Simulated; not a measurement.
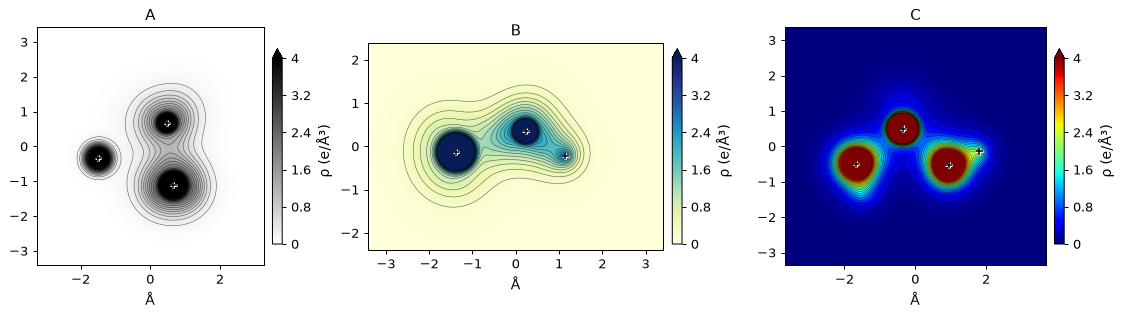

The total electron density of 3 systems, each on a plane through atoms (crosses mark nuclei in the plane).

These are results of isolated molecule in a Gaussian basis; Kohn-Sham density functional theory, functional PBE0, not measurements.

System 1: H4O3Si (SMILES O[SiH](O)O), the plane of atoms O2, Si4 and O3. Geometry: PBE0-D3(BJ)/def2-SVP.

```yaml
atoms:
  - { symbol: O, position_ang: [0.1500, 1.8544, 1.9708] }
  - { symbol: O, position_ang: [2.7677, 2.1855, 1.4746] }
  - { symbol: O, position_ang: [1.4564, 0.5872, -0.1273] }
  - { symbol: Si, position_ang: [1.5214, 1.1022, 1.4490] }
  - { symbol: H, position_ang: [0.0077, 2.7454, 1.6356] }
  - { symbol: H, position_ang: [1.6931, -0.0428, 2.3719] }
  - { symbol: H, position_ang: [3.3999, 2.0961, 0.7553] }
  - { symbol: H, position_ang: [0.8638, -0.1427, -0.3268] }
```

System 2: CHClLiSi (charge +1), the plane of atoms C1, Cl2 and Li3. Geometry: B3LYP-D3(BJ)/6-311G**.

| atom | x (Å) | y (Å) | z (Å) |
| --- | --- | --- | --- |
| C | -0.9000 | -0.4898 | 0.3149 |
| Cl | -1.1550 | -1.2116 | -1.3194 |
| Li | -0.5497 | 0.9980 | -1.2921 |
| Si | 0.5671 | -0.7488 | 1.2449 |
| H | -1.8420 | -0.1350 | 0.7345 |

System 3: CHP (SMILES C#P) (triplet), the molecular plane. Geometry: B3LYP-D4/def2-TZVP.

```xyz
3

C     0.5096    0.8997    0.6691
P     1.2358    0.6575   -0.8226
H    -0.0802    0.2265    1.2906
```

Match each panel to its system.

Answer. Panel A is system 2, CHClLiSi: the plane holds C, Cl and Li. C–Cl (1.80 Å): ρ at the midpoint is about 1.2 e/Å³. Panel B is system 3, CHP: the plane holds C, P and H. C–P (1.68 Å): ρ at the midpoint is about 1.4 e/Å³. Panel C is system 1, H4O3Si: the plane holds O, Si and H. Si–O (1.65 Å): ρ at the midpoint is about 1.2 e/Å³.

Time and hardware: 3 timed runs behind this (inputs of 3 to 8 atoms) took 2.2 to 7.5 s of wall time each, on 1 to 2 threads of various Arm Neoverse processors. Launch command of the longest: `dft run input.yaml --threads 2 --pin off --max-ram 4350MiB --events-out events.jsonl --progress --plain --runs-dir runs`. The hosts were shared, and the program was a development build.
